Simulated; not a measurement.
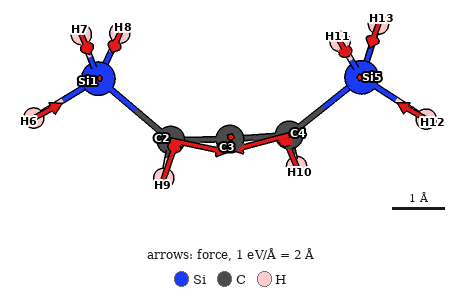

Starting geometry of C3H8Si2 with the computed forces as red arrows. The picture is a ball-and-stick view, seen face on.

The start comes from PBE-D4/def2-SVP.

The calculation used RKS PBE0-D4/def2-TZVP.

The input:
```yaml
crystal:
  periodic: [false, false, false]
  atoms:
    - {symbol: Si, position_ang: [-1.412744, -1.488579, 1.567880]}
    - {symbol: C, position_ang: [0.142248, -0.439405, 1.446714]}
    - {symbol: C, position_ang: [0.708877, -0.164415, 0.287623]}
    - {symbol: C, position_ang: [1.221182, 0.130212, -0.891779]}
    - {symbol: Si, position_ang: [0.681087, 1.646864, -1.863398]}
    - {symbol: H, position_ang: [-1.167265, -2.698795, 2.430361]}
    - {symbol: H, position_ang: [-2.531111, -0.698944, 2.196817]}
    - {symbol: H, position_ang: [-1.819119, -1.925916, 0.189764]}
    - {symbol: H, position_ang: [0.597177, -0.038980, 2.372987]}
    - {symbol: H, position_ang: [1.991889, -0.538233, -1.321625]}
    - {symbol: H, position_ang: [-0.341873, 2.404109, -1.065788]}
    - {symbol: H, position_ang: [1.862480, 2.537736, -2.147694]}
    - {symbol: H, position_ang: [0.087672, 1.239447, -3.187062]}
basis:
  gaussian: {orbitals: def2-TZVP}
hamiltonian: {xc: pbe0, dispersion: d4}
relax: {f_tol: 0.005, max_steps: 150}
```

Launched with:
```bash
dft run in.yaml --threads 4 --pin off --events-out ev --progress --plain --max-ram 10444MiB
```

### Is this structure relaxed? If not, where do the atoms go?

It isn't relaxed: the largest force vector, on C atoms, is 0.61 eV/Å. The final displacements follow the starting forces only in part (cosine between the two patterns 0.42). The largest moves after the best rigid fit, 0.084 Å, are those of H8 and H11. Largest moves by element: H 0.084 Å, Si 0.050 Å, C 0.024 Å. Some distances before and after: C4–Si5 1.880 → 1.859 Å, Si1–H6 1.506 → 1.488 Å, C2–H9 1.107 → 1.089 Å, Si1–H8 1.502 → 1.484 Å. After 11 accepted moves (12 points after the start) the energy has fallen by 1.44 kcal/mol. The largest force component goes from 0.53 to 0.0035 eV/Å. The line search rejected the trial step at point 11 of the run, counted from 0. The forces were under the threshold at step 9 (counted from 0), but the run went on from there.

Cost: a run of the PBE0-D4/def2-TZVP relaxation behind this (13 atoms in its input) took 51 s on 4 threads of Arm Neoverse V1. The host was shared, and the program was a development build.
